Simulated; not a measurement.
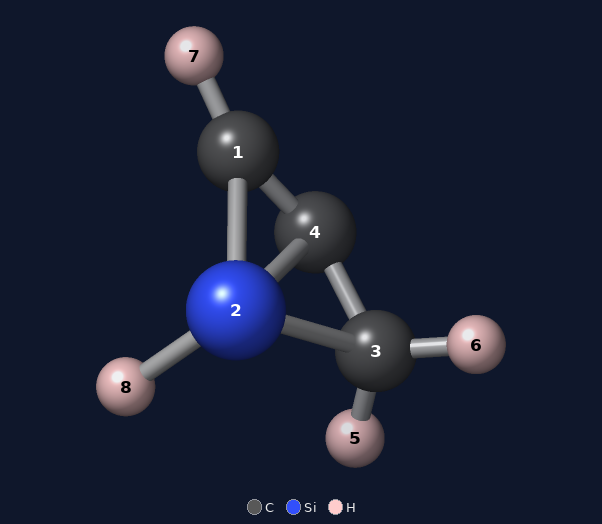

The atoms are numbered. Computed geometry: PBE0-D4/def2-TZVP optimisation. No frequency run is at hand to confirm it as a minimum.

What are the angles C1–Si2–C3, C1–Si2–H8, C1–C4–Si2, C1–C4–C3, Si2–C1–C4, Si2–C3–C4, Si2–C4–C3, C3–Si2–H8, C4–C1–H7, C4–Si2–H8, C4–C3–H5, H5–C3–H6?

```
    angle  degrees
C1–Si2–C3     74.9
C1–Si2–H8     98.2
C1–C4–Si2     68.2
 C1–C4–C3    136.1
Si2–C1–C4     75.9
Si2–C3–C4     72.0
Si2–C4–C3     68.7
C3–Si2–H8     95.1
 C4–C1–H7    144.4
C4–Si2–H8     95.1
 C4–C3–H5    118.8
 H5–C3–H6    115.0
```

Time and hardware: the PBE0-D4/def2-TZVP run behind this (8 atoms in its input) took 23 s on 2 threads of Arm Neoverse V2. The host was shared with other jobs. The program was a development build.
